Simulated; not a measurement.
**Ta(110) + 4 layers Mo(110) / 4.0 Å vacuum / Ta(110): current against voltage**

Wanted: I(V), the biased transmission and the potential profile of Ta(110) + 4 layers Mo(110) / 4.0 Å vacuum / Ta(110).

Main program and level: unnamed code; plane-wave DFT, PBE, PAW files; density and current solved under bias between two reservoirs (Landauer), atoms on ideal sites.

## 1. Set-up

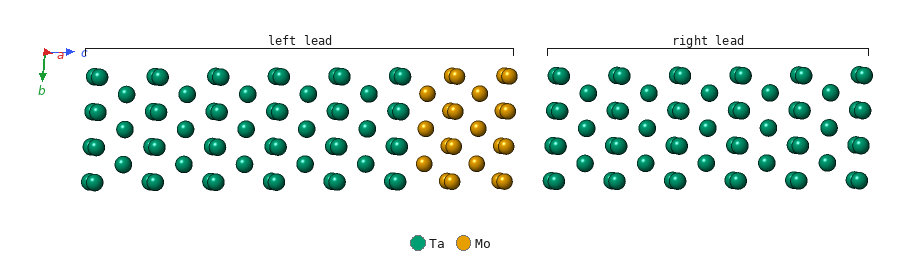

The starting structure, seen from the side, with the c axis across the page (tantalum teal, molybdenum orange). 1×3×1 cells are drawn. Some periodic images of atoms are drawn too.

The cell holds 26 atoms: 22 Ta and 4 Mo. Cell: a = 2.860 Å, b = 2.860 Å, c = 72.945 Å, α = 90.0°, β = 90.0°, γ = 109.5°. It derives from Ta and Mo. Regions: left lead, 15 atoms (11 Ta and 4 Mo); right lead, 11 atoms (11 Ta). Vacuum lies along c.

## 2. Under bias

The density is solved on a 7×7 mesh with one point along the slab's normal, since vacuum closes the cell; the transmission takes a finer 16×16 mesh, because tunnelling weighs small parts of the zone. The current is taken at 300 K, and the energy step of 0.036 eV resolves that Fermi function; the density is filled with the wider smearing of 0.1 eV, which the coarser mesh needs. The outer part of each lead acts as a reservoir. Both signs of the bias are run because the two electrodes differ.

The input, input.yaml:

```yaml
crystal:
  lattice:
    - [1.65128, -2.3352625713, 0.0]
    - [1.65128, 2.3352625713, 0.0]
    - [0.0, 0.0, 72.9448760389]
  atoms:
    - { symbol: Ta, position: [0.0, 0.0, 0.0959628747] }
    - { symbol: Ta, position: [0.5, 0.5, 0.1279769475] }
    - { symbol: Ta, position: [0.0, 0.0, 0.1599910203] }
    - { symbol: Ta, position: [0.5, 0.5, 0.1920050931] }
    - { symbol: Ta, position: [0.0, 0.0, 0.2240191659] }
    - { symbol: Ta, position: [0.5, 0.5, 0.2560332387] }
    - { symbol: Ta, position: [0.0, 0.0, 0.2880473115] }
    - { symbol: Ta, position: [0.5, 0.5, 0.3200613842] }
    - { symbol: Ta, position: [0.0, 0.0, 0.352075457] }
    - { symbol: Ta, position: [0.5, 0.5, 0.3840895298] }
    - { symbol: Ta, position: [0.0, 0.0, 0.4161036026] }
    - { symbol: Mo, position: [0.5, 0.5, 0.4459606147] }
    - { symbol: Mo, position: [0.0, 0.0, 0.4736605661] }
    - { symbol: Mo, position: [0.5, 0.5, 0.5013605176] }
    - { symbol: Mo, position: [0.0, 0.0, 0.529060469] }
    - { symbol: Ta, position: [0.0, 0.0, 0.5838963974] }
    - { symbol: Ta, position: [0.5, 0.5, 0.6159104702] }
    - { symbol: Ta, position: [0.0, 0.0, 0.647924543] }
    - { symbol: Ta, position: [0.5, 0.5, 0.6799386158] }
    - { symbol: Ta, position: [0.0, 0.0, 0.7119526885] }
    - { symbol: Ta, position: [0.5, 0.5, 0.7439667613] }
    - { symbol: Ta, position: [0.0, 0.0, 0.7759808341] }
    - { symbol: Ta, position: [0.5, 0.5, 0.8079949069] }
    - { symbol: Ta, position: [0.0, 0.0, 0.8400089797] }
    - { symbol: Ta, position: [0.5, 0.5, 0.8720230525] }
    - { symbol: Ta, position: [0.0, 0.0, 0.9040371253] }
kpoints:
  mp_grid: { grid: [7, 7, 1] }
hamiltonian:
  xc: pbe
scf:
  occupations: { method: fermi_dirac, width: 0.1 }
  max_iter: 80
output:
  current_voltage:
    leads: [[4, 6], [19, 21]]
    bias: [0.5, -0.5, 1.0, -1.0]
    kmesh: [16, 16]
    de: 0.036
    electrode_ends: [14, 15]
  write_potential: true
  write_density: true
  volumetric_format: npy
  elf: true
```

The run is started by

```console
> dft run input.yaml --threads 4 --pin off --max-ram 15360MiB --backend cpu --events-out ev --progress --plain --runs-dir out
```

Numbers of over 12 decimals in the logs are rounded to 6 here.

The log of the run:

```text
Engine: dft, aarch64-unknown-linux-gnu
Pseudopotentials: kind: paw
Pseudopotential: Ta, paw, valence charge 13, recommended cutoff 420 eV (normal), Ta.paw
Pseudopotential: Mo, paw, valence charge 14, recommended cutoff 420 eV (normal), Mo.paw
Functional definition: PBE
  parameter kappa = 0.804
  parameter beta = 0.066725
  exchange = pbe_x(kappa = kappa, mu = beta*pi^2/3)
  correlation = pbe_c(beta = beta)
Crystal: 26 atoms, lattice volume = 562.576 Å³
Basis set: ecut = 420 eV, 11037 PW (Γ)
Bands: 206, of which v1, the nominal top of the filled ones, is band 171 counted from 1 (170 counted from 0)
Symmetry: 4 space group operations
Space group: Cmm2 (ITA 35), of the structure as read, at distance tolerance 8.3e-5 Å
k-points: 16 of 49
Non-local potential: Ta, projectors of the file, l = 0: 3, l = 1: 2, l = 2: 2, l = 3: 1
Non-local potential: Mo, projectors of the file, l = 0: 3, l = 1: 2, l = 2: 2, l = 3: 1
PAW form: soft (Blöchl's): semilocal exchange-correlation on the pseudo side does not see the compensation charge
PAW one-centre angular grid: Ta, 590 points (default); XC on 64 Gauss nodes
PAW one-centre angular grid: Mo, 590 points (default); XC on 64 Gauss nodes
Initial density: superposition of atomic densities (neutral atoms: chi_scale 0, normalization atom), corrected by the library's trained network
Initial wavefunctions: pseudopotential atomic-orbital guess
Functional: x = pbe(κ = 0.804, μ = 0.219515), c = pbe(β = 0.066725)
SCF iter   1: F=—  HF=-238331.674623 eV  |F-HF|=—  |Δ(HF+E_count)|=         —  Δρ=2.39e-2  dr2=1.01e3  ethr=1.77e-3  ⟨swp⟩=7.6  Hψ=14743  notcnv=0  defer=12
preconditioner: auto → LDOS  [metal: Δε(μ)=0.005 eV  Ē_g=4.108 eV  σ=0.100 eV  W_gap=0.01  n_scr=142 (ndim 8)  ℏωp=18.1 eV  f_vac=0.142  D(μ)=26.97/eV (n_scr^D=286)  β→1.0]
SCF iter   2: F=—  HF=-238329.739735 eV  |F-HF|=—  |Δ(HF+E_count)|=    1.93e0  Δρ=4.85e-3  dr2=1.95e1  ethr=1.77e-3  ⟨swp⟩=3.8  Hψ=4223  notcnv=0  defer=47
SCF iter   3: F=—  HF=-238329.700192 eV  |F-HF|=—  |Δ(HF+E_count)|=   3.95e-2  Δρ=1.26e-3  dr2=1.42e-1  ethr=1.77e-3  ⟨swp⟩=1.6  Hψ=3513  notcnv=0  defer=33
SCF iter   4: F=—  HF=-238329.698092 eV  |F-HF|=—  |Δ(HF+E_count)|=   2.10e-3  Δρ=2.33e-4  dr2=3.56e-3  ethr=4.17e-5  ⟨swp⟩=2.0  Hψ=3603  notcnv=0  defer=45
SCF iter   5: F=—  HF=-238329.697982 eV  |F-HF|=—  |Δ(HF+E_count)|=   1.09e-4  Δρ=8.21e-5  dr2=2.19e-4  ethr=1.04e-6  ⟨swp⟩=2.6  Hψ=4462  notcnv=0  defer=45
SCF iter   6: F=—  HF=-238329.697996 eV  |F-HF|=—  |Δ(HF+E_count)|=   1.41e-5  Δρ=3.07e-5  dr2=2.38e-5  ethr=6.40e-8  ⟨swp⟩=2.7  Hψ=5175  notcnv=0  defer=45
SCF iter   7: F=—  HF=-238329.698191 eV  |F-HF|=—  |Δ(HF+E_count)|=   1.95e-4  Δρ=9.84e-6  dr2=1.50e-6  ethr=6.95e-9  ⟨swp⟩=2.9  Hψ=5351  notcnv=0  defer=42
SCF iter   8: F=—  HF=-238329.698191 eV  |F-HF|=—  |Δ(HF+E_count)|=   4.23e-8  Δρ=3.96e-6  dr2=2.69e-7  ethr=2.92e-11  ⟨swp⟩=18.9  Hψ=13327  notcnv=0
SCF iter   9: F=-238329.698191 eV  HF=-238329.698191 eV  |F-HF|=5.68e-9  |Δ(HF+E_count)|=   5.33e-9  Δρ=1.07e-6  dr2=1.54e-8  ethr=2.92e-11  ⟨swp⟩=3.0  Hψ=6977  notcnv=0
SCF 1 converged in 9 iterations: F = -238329.698191 eV  dr2 = 1.54e-8
  greatest PAW one-centre occupation: 0.999 electrons in one spin orbital (limit 2), on the Ta atom at site 8 (counted from 0), in its partial waves of l = 0
bias +0 V, iteration  1: dr2 3.15e-1 eV, mean Fermi level 14.6728 eV
bias +0 V, iteration  2: dr2 1.74e-3 eV, mean Fermi level 14.6731 eV
bias +0 V, iteration  3: dr2 2.17e-4 eV, mean Fermi level 14.6734 eV
bias +0 V, iteration  4: dr2 2.16e-5 eV, mean Fermi level 14.6736 eV
bias +0 V, iteration  5: dr2 1.15e-6 eV, mean Fermi level 14.6737 eV
bias +0 V, iteration  6: dr2 5.56e-8 eV, mean Fermi level 14.6737 eV
bias +0.5 V, iteration  1: dr2 9.82e2 eV, mean Fermi level 14.6973 eV
bias +0.5 V, iteration  2: dr2 6.28e1 eV, mean Fermi level 14.6626 eV
bias +0.5 V, iteration  3: dr2 3.58e0 eV, mean Fermi level 14.6606 eV
bias +0.5 V, iteration  4: dr2 9.08e-2 eV, mean Fermi level 14.6590 eV
bias +0.5 V, iteration  5: dr2 5.37e-4 eV, mean Fermi level 14.6588 eV
bias +0.5 V, iteration  6: dr2 1.20e-4 eV, mean Fermi level 14.6585 eV
bias +0.5 V, iteration  7: dr2 6.19e-5 eV, mean Fermi level 14.6583 eV
bias +0.5 V, iteration  8: dr2 9.39e-6 eV, mean Fermi level 14.6584 eV
bias +0.5 V, iteration  9: dr2 4.18e-7 eV, mean Fermi level 14.6584 eV
bias +0.5 V, iteration 10: dr2 1.85e-8 eV, mean Fermi level 14.6584 eV
bias -0.5 V, iteration  1: dr2 4.38e-1 eV, mean Fermi level 14.6933 eV
bias -0.5 V, iteration  2: dr2 3.33e-2 eV, mean Fermi level 14.6923 eV
bias -0.5 V, iteration  3: dr2 4.63e-3 eV, mean Fermi level 14.6927 eV
bias -0.5 V, iteration  4: dr2 3.08e-4 eV, mean Fermi level 14.6924 eV
bias -0.5 V, iteration  5: dr2 7.71e-5 eV, mean Fermi level 14.6925 eV
bias -0.5 V, iteration  6: dr2 8.91e-6 eV, mean Fermi level 14.6925 eV
bias -0.5 V, iteration  7: dr2 6.13e-7 eV, mean Fermi level 14.6925 eV
bias -0.5 V, iteration  8: dr2 3.67e-8 eV, mean Fermi level 14.6925 eV
bias +1 V, iteration  1: dr2 3.61e0 eV, mean Fermi level 14.6360 eV
bias +1 V, iteration  2: dr2 2.24e-1 eV, mean Fermi level 14.6354 eV
bias +1 V, iteration  3: dr2 1.48e-2 eV, mean Fermi level 14.6364 eV
bias +1 V, iteration  4: dr2 7.83e-3 eV, mean Fermi level 14.6357 eV
bias +1 V, iteration  5: dr2 7.51e-4 eV, mean Fermi level 14.6356 eV
bias +1 V, iteration  6: dr2 1.19e-4 eV, mean Fermi level 14.6357 eV
bias +1 V, iteration  7: dr2 7.30e-5 eV, mean Fermi level 14.6358 eV
bias +1 V, iteration  8: dr2 1.15e-5 eV, mean Fermi level 14.6358 eV
bias +1 V, iteration  9: dr2 1.20e-6 eV, mean Fermi level 14.6358 eV
bias +1 V, iteration 10: dr2 7.73e-8 eV, mean Fermi level 14.6358 eV
bias -1 V, iteration  1: dr2 1.12e0 eV, mean Fermi level 14.7198 eV
bias -1 V, iteration  2: dr2 7.79e-1 eV, mean Fermi level 14.7175 eV
bias -1 V, iteration  3: dr2 2.90e-1 eV, mean Fermi level 14.7178 eV
bias -1 V, iteration  4: dr2 1.88e-2 eV, mean Fermi level 14.7180 eV
bias -1 V, iteration  5: dr2 1.38e-2 eV, mean Fermi level 14.7170 eV
bias -1 V, iteration  6: dr2 1.93e-3 eV, mean Fermi level 14.7175 eV
bias -1 V, iteration  7: dr2 5.83e-4 eV, mean Fermi level 14.7176 eV
bias -1 V, iteration  8: dr2 2.24e-5 eV, mean Fermi level 14.7176 eV
bias -1 V, iteration  9: dr2 4.27e-6 eV, mean Fermi level 14.7175 eV
bias -1 V, iteration 10: dr2 5.77e-7 eV, mean Fermi level 14.7175 eV
bias -1 V, iteration 11: dr2 3.23e-7 eV, mean Fermi level 14.7175 eV
bias -1 V, iteration 12: dr2 9.73e-8 eV, mean Fermi level 14.7175 eV
transmission: 402 of 4015 steps passed
transmission: 803 of 4015 steps passed
[...]
transmission: 4088 of 4088 steps passed
WARN: The output density's exchange-correlation potential varies sharply where the density is thin. Do not read a vacuum level from v_tot or v_xc, or from such a field of the output density. On a cell that repeats whose density bears no net charge and no dipole along the vacuum's axis use v_es (v_loc + v_h of the components); under efield.dipole_correction with no amplitude use v_es + v_field, which holds any externa [...]
SCF converged after 9 iterations
Free energy (F): -238329.698191 eV
Harris-Foulkes:  -238329.698191 eV  (|F-HF|=5.68e-9)
Internal energy: -238328.746399 eV  (E = F + TS)
E sigma→0 (E₀):  -238329.222295 eV
Entropy (-TS):   -0.951792 eV (-36.607 meV/atom)
Fermi energy:    14.667077 eV
--- Per-component energies (eV) ---
  E_band       = -3983.544127
  E_kinetic    = 9805.528852
  E_local      = -459380.339915  (includes V_loc(G=0)·N_el)
  E_nonlocal   = 900.127919
  E_hartree    = 226574.628769
  E_xc         = -5533.933486
  E_vxc        = -5396.888442  (∫ρ·V_xc dr)
  E_paw        = -197531.148094  (= ΣΔE_a)
  E_vpaw       = -3061.249587  (= ΣTr[D̂ρ^β])
  E_aug_tail   = 0.003558  (compensation charges beyond the density's cutoff)
  E_ewald      = 186836.385998
  E_smearing   = -0.951792  (= −TS)
  E_closure    = -0.000000  (closes the sum)
  Σ components = -238329.698191   (vs F -238329.698191, Δ=0.00e0)
--- Band table (eV; the first three rows and the last of 16) ---
  k-point 0: bands = [... 167 lower, 15.0157, 15.1238, 15.1938, 15.1992, 15.2197, 15.2438, 15.2859, 15.3373, ... 31 higher]
  k-point 1: bands = [... 167 lower, 14.7095, 14.7249, 14.7936, 14.8381, 14.8847, 14.9186, 14.9493, 14.9582, ... 31 higher]
  k-point 2: bands = [... 167 lower, 14.2610, 14.2648, 14.2920, 14.3195, 14.3248, 14.3372, 14.3518, 14.4036, ... 31 higher]
  k-point 15: bands = [... 167 lower, 15.5153, 15.7773, 15.8599, 15.9065, 16.1184, 16.1268, 16.1280, 16.3147, ... 31 higher]
--- Current–voltage curve ---
  leads      : [4, 6] from 7.00 to 30.35 and [19, 21] from 42.59 to 65.94 Å, reservoirs outside 21.86 and 51.08
  electrodes : end at 38.59 and 42.59 Å
  density    : 318 bands, filled at a thermal energy of 1.000e-1 eV; current at 300 K
  bias (V)   current (A)   every other point   every other energy   edges, levels   drop (V)   electrons moved   misfit (meV)   iterations
        +0      0.0000e0            0.0000e0             0.0000e0        0.0000e0     +0.000            0.00e0           47.8   6
      +0.5     1.0223e-5           1.2956e-5            1.0242e-5       8.3392e-8     +0.428           2.83e-3           53.3   10
      -0.5    -9.3412e-6          -1.1179e-5           -9.3465e-6       1.2887e-7     -0.416          -2.41e-3           70.5   8
        +1     1.5030e-5           1.5853e-5            1.5062e-5       2.3085e-7     +0.879           5.27e-3           66.3   10
        -1    -1.2972e-5          -1.4388e-5           -1.2940e-5       7.2730e-8     -0.863          -5.16e-3          115.1   12
  At 0 V the conductance is 2.3367e-5 S, 3.0299e14 S/m².
```

The job ended after 46 min (4 threads of Arm Neoverse V1, shared host; peak memory 5.4 GiB).

The column dr2 measures how far the density is from self-consistency, as an energy; F and HF (Harris–Foulkes) agree once it is small.

Numbers from this step:

- free energy: -238329.6982 eV
- energy at zero smearing: -238329.2223 eV
- Fermi energy: 14.67 eV
- conductance at 0 V: 3.03e14 S/m²
- conductance at 0 V per cell: 0.3016 G₀
- current at 0.5 V: 1.02e-5 A
- voltage drop at 0.5 V: 0.4279 V
- current at -0.5 V: -9.34e-6 A
- voltage drop at -0.5 V: -0.4155 V
- current at 1 V: 1.50e-5 A
- voltage drop at 1 V: 0.8793 V
- current at -1 V: -1.30e-5 A
- voltage drop at -1 V: -0.8628 V
- cell area: 7.712 Å²
- I/V at the lowest positive bias, per cell: 0.2639 G₀

Cell area 7.712 Å². Current through one cell, I against bias:

| bias (V) | current through one cell, I (μA) |
| --- | --- |
| -1.000 | -13.0 |
| -0.500 | -9.34 |
| 0.000 | 0 |
| 0.500 | 10.2 |
| 1.000 | 15.0 |

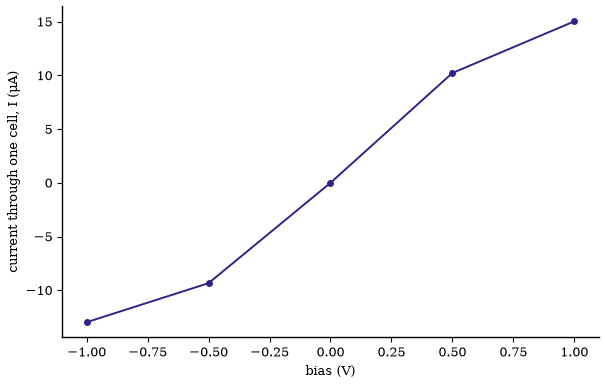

Current through one cell, I against bias.

Curves for up to five of the biases; the window between the two Fermi levels is ±V/2. Transmission per spin, zone mean against energy, zero at the mean Fermi level; read off at these points:

| energy (eV) | 0 V | 0.5 V | -0.5 V | 1 V | -1 V |
| --- | --- | --- | --- | --- | --- |
| -0.68 | - | - | - | 0.271 | 0.192 |
| -0.60 | - | - | - | 0.254 | 0.162 |
| -0.43 | - | 0.323 | 0.203 | 0.253 | 0.149 |
| -0.40 | - | 0.318 | 0.220 | 0.252 | 0.145 |
| -0.25 | 0.272 | 0.293 | 0.200 | 0.198 | 0.156 |
| -0.20 | 0.276 | 0.269 | 0.191 | 0.198 | 0.162 |
| -0.11 | 0.312 | 0.268 | 0.225 | 0.220 | 0.151 |
| 0.00 | 0.296 | 0.267 | 0.249 | 0.197 | 0.186 |
| 0.11 | 0.286 | 0.255 | 0.286 | 0.190 | 0.194 |
| 0.20 | 0.276 | 0.254 | 0.248 | 0.177 | 0.189 |
| 0.36 | - | 0.254 | 0.256 | 0.139 | 0.170 |
| 0.40 | - | 0.249 | 0.247 | 0.121 | 0.166 |
| 0.54 | - | 0.187 | 0.167 | 0.161 | 0.147 |
| 0.60 | - | - | - | 0.154 | 0.113 |

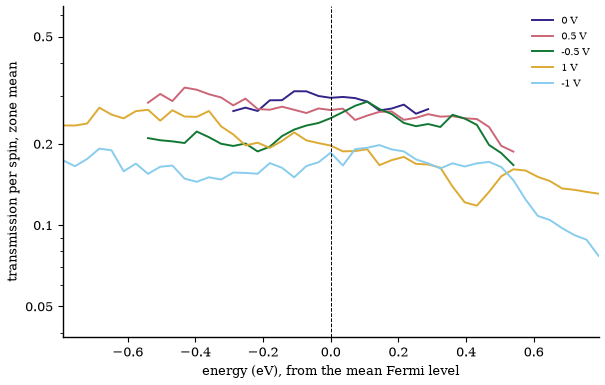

Transmission per spin, zone mean against energy.

(Part 1 of 2 ends here.)

[Logs are printed without paths, hosts, clocks, repeated set-up lines and the standing remarks that a program may print on its own settings, such as how far it seeks lower states.]

[Hosts, paths, dates, database ids (printed as entryN), source tags and the programs' standing remarks are cut or masked in the printed files.]
